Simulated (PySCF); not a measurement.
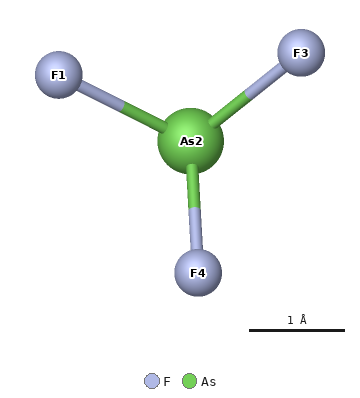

The input geometry of run 1 (ball-and-stick view, seen on its broad side; atoms are numbered from 1 in the order of the input). Bond lengths as drawn: As–F 1.73 Å.

# What a change does: excited-state calculation on AsF$_{3}$

System: AsF$_{3}$ (Arsenic trifluoride).
Method of run 1: TDDFT PBE0/6-31G*, vertical, gas phase, core orbitals frozen in the response (PySCF 2.14.0).

The geometry comes from this level: PBE0-D3(BJ)/def2-SVP. Text and figures count atoms from 1; the logs count them from 0 in places.

### Input, run 1
```
{"job": {"kind": "uv", "xc": "PBE0", "basis": "6-31G*"}, "charge": 0, "multiplicity": 1}
F     -0.837287    -1.214153    -0.239707
As    -0.001489     0.002727     0.653682
F      1.482804    -0.118715    -0.217770
F     -0.623569     1.339691    -0.241916
```

The first line tells a small driver script what to run in PySCF; the rest is the geometry in Å.

Hardware: 1 CPU thread, shared host.

### Output (run 1)
```
coarse grid: 23232 points
cycle   1  E = -2534.4517046683  dE = -3.464e-01  |g| = 9.792e-01  |ddm| = 2.189e+00
cycle   2  E = -2534.1360057778  dE =  3.157e-01  |g| = 1.705e+00  |ddm| = 1.831e+00
cycle   3  E = -2534.6162775295  dE = -4.803e-01  |g| = 1.973e-02  |ddm| = 1.163e+00
cycle   4  E = -2534.6163808271  dE = -1.033e-04  |g| = 1.176e-02  |ddm| = 4.340e-02
cycle   5  E = -2534.6164029636  dE = -2.214e-05  |g| = 2.189e-03  |ddm| = 7.189e-03
cycle   6  E = -2534.6164035838  dE = -6.202e-07  |g| = 4.555e-04  |ddm| = 2.168e-03
final grid: 47888 points
cycle   7  E = -2534.6163280724  dE = -1.996e-08  |g| = 4.506e-04  |ddm| = 7.169e-04
cycle   8  E = -2534.6163280353  dE =  3.711e-08  |g| = 6.455e-04  |ddm| = 6.332e-04
cycle   9  E = -2534.6163280974  dE = -6.215e-08  |g| = 8.956e-05  |ddm| = 4.263e-04
cycle  10  E = -2534.6163280984  dE = -1.022e-09  |g| = 5.828e-06  |ddm| = 4.974e-05
cycle  11  E = -2534.6163280984  dE = -2.728e-12  |g| = 2.821e-06  |ddm| = 8.229e-06
converged SCF energy = -2534.6163280984

Static polarisability (au): isotropic 23.407, principal 20.572 24.811 24.837

Singlet excitations
state   eV       nm        f      main configurations
  1   7.8854    157.2   0.12963   H->L 0.92
  2   7.8940    157.1   0.12942   H->L+1 0.92
  3   9.0798    136.5   0.01456   H-1->L 0.63, H-3->L 0.15, H-2->L+1 0.12
  4   9.0890    136.4   0.01394   H-1->L+1 0.60, H-2->L 0.16, H-3->L+1 0.14
  5   9.1952    134.8   0.00010   H-3->L 0.52, H-2->L+1 0.47
  6   9.2300    134.3   0.01116   H-2->L 0.74, H-1->L+1 0.15
  7   9.2337    134.3   0.01687   H-2->L+1 0.38, H-3->L 0.30, H-1->L 0.20
  8   9.2388    134.2   0.00600   H-3->L+1 0.78
  9   9.4971    130.5   0.18235   H->L+2 0.85
 10   9.8271    126.2   0.00000   H-5->L 0.49, H-4->L+1 0.47

Triplet excitations (Tamm-Dancoff, eV): 6.0784 6.0877 8.4527 8.5841
```

Run 2 used a changed input.

### The two runs side by side

```csv
quantity,run 1,run 2
outcome,converged,converged
total energy (hartree),−2534.616328,−2534.403054
HOMO (eV),−9.57,−9.74
LUMO (eV),−0.67,−0.76
dipole moment (D),2.32,2.52
lowest excitation (eV),7.89,7.99
SCF iterations,11,11
strongest computed line (eV),9.50,9.73
basis functions,74,74
wall time (shared host),3.2 s,2.8 s
```

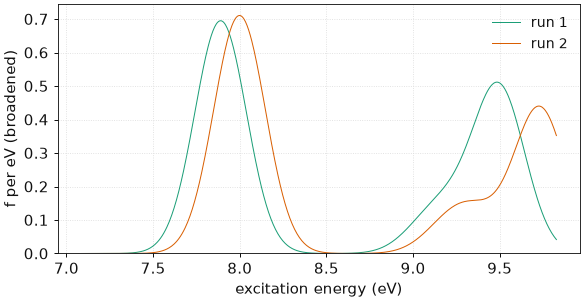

Absorption of the two runs from their computed states, each broadened by a Gaussian of 0.35 eV full width; the range ends where the shorter list of states ends.

Which change of the input explains these differences?

The change (lines with − go, lines with + come):
```diff
-"basis": "6-31G*"
+"basis": "def2-SVP"
```

The total energy of run 2 is 133.8 kcal/mol higher, which measures the change of settings and not a stability. The HOMO goes from −9.57 to −9.74 eV. The LUMO goes from −0.67 to −0.76 eV. The dipole moment goes from 2.32 to 2.52 D. The lowest excitation goes from 7.89 to 7.99 eV. The strongest computed line goes from 9.50 to 9.73 eV (the strongest in each run, whichever transition that is). The number of SCF iterations is the same.

### Output (run 2)
```
coarse grid: 23232 points
cycle   1  E = -2534.2399721321  dE = -3.854e-01  |g| = 9.593e-01  |ddm| = 2.181e+00
cycle   2  E = -2533.9323082676  dE =  3.077e-01  |g| = 1.676e+00  |ddm| = 1.787e+00
cycle   3  E = -2534.4029837815  dE = -4.707e-01  |g| = 2.035e-02  |ddm| = 1.106e+00
cycle   4  E = -2534.4030923978  dE = -1.086e-04  |g| = 9.350e-03  |ddm| = 4.353e-02
cycle   5  E = -2534.4031078848  dE = -1.549e-05  |g| = 1.892e-03  |ddm| = 6.685e-03
cycle   6  E = -2534.4031083207  dE = -4.359e-07  |g| = 5.530e-04  |ddm| = 2.092e-03
final grid: 47888 points
cycle   7  E = -2534.4030538245  dE = -3.765e-08  |g| = 5.744e-04  |ddm| = 7.363e-04
cycle   8  E = -2534.4030537675  dE =  5.699e-08  |g| = 8.026e-04  |ddm| = 8.276e-04
cycle   9  E = -2534.4030538662  dE = -9.864e-08  |g| = 1.235e-04  |ddm| = 5.391e-04
cycle  10  E = -2534.4030538682  dE = -2.035e-09  |g| = 6.413e-06  |ddm| = 7.365e-05
cycle  11  E = -2534.4030538682  dE =  1.819e-12  |g| = 3.045e-06  |ddm| = 7.570e-06
converged SCF energy = -2534.4030538682

Static polarisability (au): isotropic 22.421, principal 19.592 23.823 23.849

Singlet excitations
state   eV       nm        f      main configurations
  1   7.9941    155.1   0.13258   H->L 0.92
  2   8.0032    154.9   0.13233   H->L+1 0.92
  3   9.1926    134.9   0.01329   H-1->L 0.61, H-3->L 0.16, H-2->L+1 0.14
  4   9.2017    134.7   0.01262   H-1->L+1 0.58, H-2->L 0.18, H-3->L+1 0.15
  5   9.3085    133.2   0.00008   H-3->L 0.51, H-2->L+1 0.48
  6   9.3426    132.7   0.00362   H-2->L 0.66, H-3->L+1 0.24
  7   9.3568    132.5   0.01774   H-2->L+1 0.35, H-3->L 0.30, H-1->L 0.22
  8   9.3580    132.5   0.01617   H-3->L+1 0.55, H-1->L+1 0.21, H-2->L 0.11
  9   9.7297    127.4   0.16233   H->L+2 0.89
 10   9.9582    124.5   0.00000   H-5->L 0.49, H-4->L+1 0.48

Triplet excitations (Tamm-Dancoff, eV): 6.0884 6.0979 8.5974 8.7053
```

For both runs: Spin–orbit coupling is left out, which matters for the heavy atoms.
